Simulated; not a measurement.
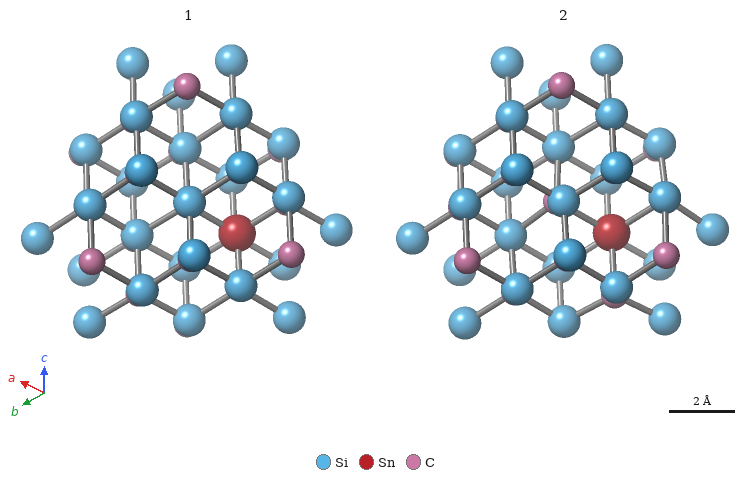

Two geometries of a defect cell of composition Si$_{30}$SnC$_{32}$, drawn at one scale. One is the start of a relaxation, the other its converged end. Style: ball-and-stick. Shown: the atoms within 5.0 Å of the atom that moves most (axes of the cell of the calculation (origin shifted)), from a free direction.

Theory: DFT, PBEsol, PAW, plane waves. Set-up: plane-wave cutoff 420 eV; k-point mesh 1 × 1 × 1; mesh shifted by (0.25, 0.25, 0.25); collinear spin; atoms relaxed in a fixed cell; force threshold 0.03 eV/Å; at most 80 steps.

Which one is relaxed?

Answer. Structure 2 is the relaxed one. The atoms of the start lie slightly off their symmetric places, so part of the fall in energy undoes that. The energy falls by 4.245 eV per cell of the calculation in 5 geometry steps. Largest force component: 4.8 eV/Å at the start, 0.026 eV/Å at the end. The largest move is that of a C atom, 0.24 Å along [1 1 1]. By element the largest moves are C 0.24 Å, Si 0.07 Å, Sn 0.03 Å. The cell doesn't change. Among the contacts that change: C–Sn 1.849 → 2.080 Å, C–Sn 1.863 → 2.087 Å, C–Sn 1.882 → 2.082 Å, C–Sn 1.902 → 2.081 Å. Among the angles between lasting bonds that change: Si–C–Sn 111.1° → 104.5°, Si–C–Si 107.5° → 113.8°, Si–C–Sn 110.5° → 104.4°. The program noted that the starting moments weren't kept.

Cost: the PBEsol relaxation behind this (63 atoms in its input) needed 56 s of wall time on 7 threads of Arm Neoverse V2. The command was `dft run in.yaml --threads 7 --pin off --max-ram 13300MiB --runs-dir r --events-out ev --progress --plain`. The host was shared, and the program was a development build.
